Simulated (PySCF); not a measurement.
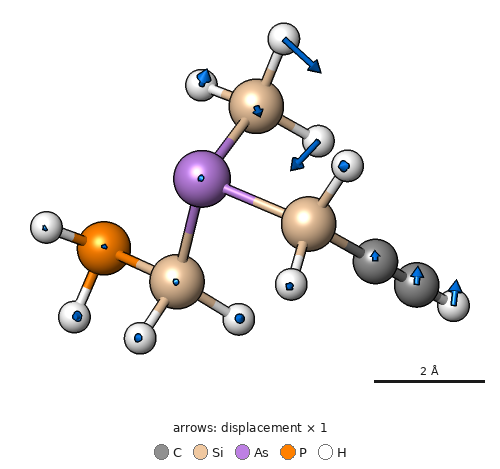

A relaxation of C2H10AsPSi3. The starting structure is drawn; blue arrows show the displacements, at their true length. The two geometries are superimposed by the best rigid fit.

A ball-and-stick model, seen at a tilt.

The start comes from GFN2-xTB.

The calculation used PBE0-D3(BJ)/def2-SVP geometry optimisation, gas phase (PySCF). 

Q: Atoms of which element are displaced furthest, and by how much?

A: Hydrogen: up to 0.95 Å, against 0.37 Å for carbon.

Q: What happened in the run?

A: The energy falls by 5.63 kcal/mol in 13 geometry steps. The atom that moves furthest after the best rigid fit is an H atom (0.95 Å). Largest moves by element: H 0.95 Å, C 0.37 Å, Si 0.24 Å, As 0.11 Å, P 0.09 Å. Among the contacts that change: H–P 1.381 → 1.429 Å, As–Si 2.319 → 2.365 Å, As–Si 2.331 → 2.375 Å, C–H 1.053 → 1.076 Å. Bond angles that change, for instance: Si–As–Si 98.8° → 93.1°, As–Si–H 118.3° → 112.6°, Si–As–Si 98.7° → 94.5°. Among other motions, groups turn about As–Si by about 30°.

The PBE0-D3(BJ)/def2-SVP geometry optimisation behind this (17 atoms in its input) took 5.3 min on one thread (processor not recorded).
